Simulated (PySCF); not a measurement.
NMR shielding calculation of C₆H₇FN₂Si

- system: C₆H₇FN₂Si
- method: GIAO BHandHLYP/cc-pVDZ NMR shielding, non-relativistic, gas phase (PySCF 2.14.0)

The geometry comes from this level: GFN2-xTB. Figures and captions count atoms from 1; the log counts them from 0 in places.

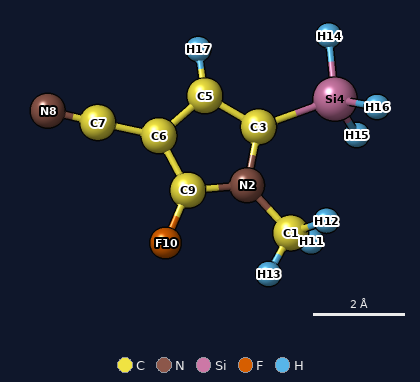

**Figure 1.** The structure as given in the input (ball-and-stick view, seen at a tilt; atoms are numbered from 1 in the order of the input).

**Input file**
```
{"job": {"xc": "BHandHLYP", "basis": "cc-pVDZ", "kind": "nmr", "pop": false}, "charge": 0, "multiplicity": 1}
C     -0.988491     1.773580     0.334309
N     -0.033410     0.726518     0.100221
C     -0.324168    -0.610535    -0.051031
Si    -2.059650    -1.309519     0.024311
C      0.862317    -1.271210    -0.255785
C      1.916267    -0.322047    -0.231197
C      3.284805    -0.568359    -0.397794
N      4.401254    -0.791742    -0.536779
C      1.298290     0.892218    -0.007547
F      1.830331     2.110443     0.103990
H     -1.701908     1.825331    -0.489573
H     -1.534940     1.586430     1.259921
H     -0.465275     2.725415     0.414258
H     -1.954723    -2.748722    -0.183300
H     -2.876342    -0.679262    -1.018906
H     -2.644655    -1.001897     1.334168
H      0.983300    -2.324613    -0.409176
```

The first line tells a small driver script what to run in PySCF; the rest is the geometry in Å.

Hardware: 1 CPU thread, shared host.

Command:
```bash
OMP_NUM_THREADS=1 python <driver script> task.json out
```

**Output**
```
coarse grid: 15696 points
cycle   1  E = -731.2835059713  dE =  2.202e+00  |g| = 7.061e-01  |ddm| = 7.903e+00
cycle   2  E = -731.1871973101  dE =  9.631e-02  |g| = 1.013e+00  |ddm| = 2.535e+00
cycle   3  E = -731.4073337792  dE = -2.201e-01  |g| = 1.109e-01  |ddm| = 1.530e+00
cycle   4  E = -731.4087182751  dE = -1.384e-03  |g| = 8.754e-02  |ddm| = 2.471e-01
cycle   5  E = -731.4103640119  dE = -1.646e-03  |g| = 1.515e-02  |ddm| = 1.331e-01
cycle   6  E = -731.4104138936  dE = -4.988e-05  |g| = 4.641e-03  |ddm| = 2.734e-02
cycle   7  E = -731.4104184343  dE = -4.541e-06  |g| = 1.265e-03  |ddm| = 7.662e-03
final grid: 150368 points
cycle   8  E = -731.4302888954  dE = -1.230e-05  |g| = 3.349e-03  |ddm| = 3.463e-02
cycle   9  E = -731.4302878113  dE =  1.084e-06  |g| = 4.206e-03  |ddm| = 1.168e-02
cycle  10  E = -731.4302918192  dE = -4.008e-06  |g| = 4.236e-04  |ddm| = 6.065e-03
cycle  11  E = -731.4302918575  dE = -3.834e-08  |g| = 2.043e-04  |ddm| = 9.598e-04
cycle  12  E = -731.4302918652  dE = -7.650e-09  |g| = 9.400e-05  |ddm| = 3.953e-04
cycle  13  E = -731.4302918672  dE = -1.989e-09  |g| = 2.690e-05  |ddm| = 1.490e-04
cycle  14  E = -731.4302918673  dE = -1.769e-10  |g| = 8.305e-06  |ddm| = 5.201e-05
```

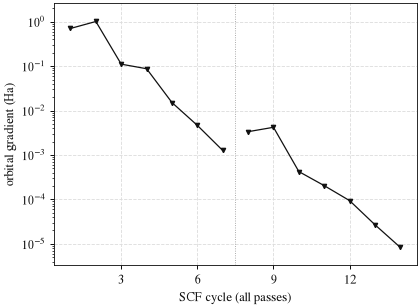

**Figure 2.** Convergence of the self-consistent field: orbital gradient against the SCF cycle. The dotted line marks the change from a coarse to the final integration grid. The first 7 cycles use a coarse grid, the final grid takes over at cycle 8, and the field converges after 14 cycles in all.

```
converged SCF energy = -731.4302918673

GIAO shielding tensors (ppm)
atom      isotropic    diamagn.    paramagn.     s11        s22        s33       span
  0 C      170.072     246.129     -76.057    150.794    160.409    199.014     48.221
  1 N      115.801     321.876    -206.075     37.671    116.798    192.935    155.265
  2 C       84.555     253.960    -169.405     12.357     84.699    156.609    144.252
  3 Si     507.294     883.803    -376.509    484.591    509.572    527.720     43.129
  4 C       74.013     256.219    -182.206    -19.432     72.663    168.809    188.241
  5 C      118.494     255.045    -136.551     79.325    104.612    171.544     92.219
  6 C       92.143     264.313    -172.170    -13.649     -9.691    299.770    313.419
  7 N      -18.591     343.286    -361.877   -183.858   -114.310    242.396    426.254
  8 C       44.319     255.304    -210.985    -19.371     60.295     92.033    111.404
  9 F      329.707     470.974    -141.267    236.315    335.955    416.851    180.536
 10 H       28.578      30.412      -1.834     23.788     26.993     34.953     11.165
 11 H       28.579      30.421      -1.841     23.777     27.017     34.944     11.167
 12 H       28.005      29.327      -1.322     22.115     28.712     33.187     11.072
 13 H       27.790      30.241      -2.451     23.698     26.651     33.021      9.323
 14 H       27.626      30.644      -3.017     23.931     26.045     32.903      8.972
 15 H       27.626      30.640      -3.015     23.936     26.031     32.910      8.974
 16 H       25.201      32.926      -7.725     22.294     25.321     27.988      5.694
```

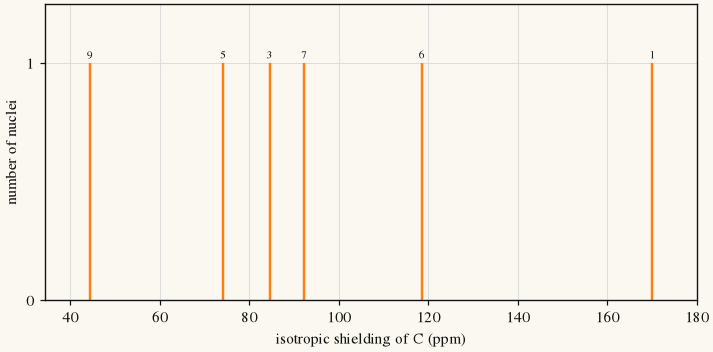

**Figure 3.** Isotropic shieldings of the carbon nuclei in this fixed geometry, labelled by atom number; shielding grows to the right, so chemical shift grows to the left. The least shielded is C9 (44.3 ppm), the most shielded C1 (170.1 ppm).

**Results in brief**

```csv
quantity,value
outcome,converged
total energy,−731.430292 hartree
HOMO,−7.59 eV
LUMO,0.98 eV
dipole moment,6.44 D
"isotropic shielding, C",44.3 to 170.1 ppm
"isotropic shielding, N",−18.6 to 115.8 ppm
"isotropic shielding, Si",507.3 ppm
"isotropic shielding, F",329.7 ppm
"isotropic shielding, H",25.2 to 28.6 ppm
wall time,25 s
peak memory,0.88 GiB
```

Hardware used: one thread of Arm Neoverse V2. The machine was shared with other jobs.
